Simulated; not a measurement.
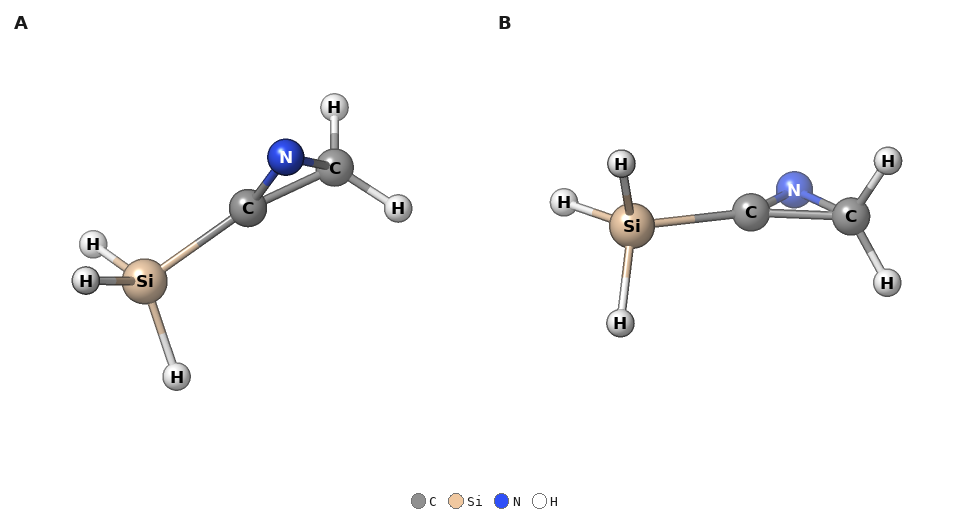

Depth is shown by fading: the farther an atom, the more it takes the colour of the background. The computed structure is the end point of a PBE-D4/def2-SVP optimisation. No frequency run is at hand to confirm it as a minimum.

Q: Are A and B the same structure? If not, how do they differ?

A: Yes. They are the same structure, C2H5NSi, seen from two directions. With point group Cs it is achiral, so its mirror image would be the same too.

Timing: the calculation behind this (9 atoms in its input) took 19 s on 2 threads of Intel Xeon Platinum 8259CL. The host was shared, and the program was a development build.
